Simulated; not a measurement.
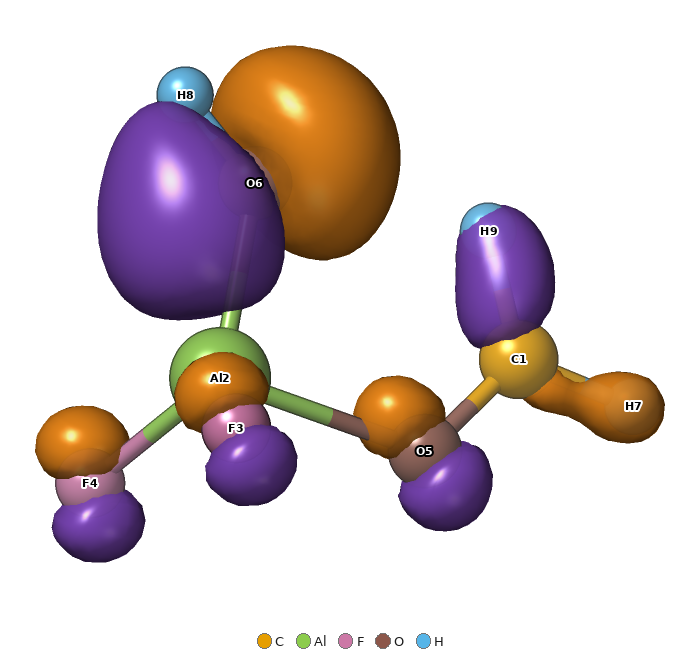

CH₃AlF₂O₂ (SMILES C=[O+][Al-]([OH])([F])[F]). The HOMO−1 at ±0.15 Å⁻³ᐟ² (orange and purple are the two phases), seen at a tilt.

Geometry: PBE0-D3(BJ)/def2-SVP.

Method: isolated molecule in a Gaussian basis; Kohn-Sham density functional theory, functional PBE0.

```xyz
9

C     0.5108   -0.0839   -1.9328
Al    0.4524   -0.5640    0.8272
F     1.9842   -0.6203    1.4796
F    -0.5575   -1.8306    1.2155
O     0.8071   -0.8950   -1.0744
O    -0.2482    0.9746    0.5210
H     0.7320   -0.3178   -2.9919
H    -0.5964    1.5746    1.1789
H     0.0276    0.8691   -1.6411
```

Q: Where does this orbital lie, and at what energy?

A: By Hirshfeld shares it lies mainly on O6 (about 65 %); largely a lone pair of O6. Its energy is −9.66 eV.

The run behind this (9 atoms in its input) needed 4.2 s on 2 threads of Arm Neoverse V2. The host was shared with other jobs. The program was a development build.
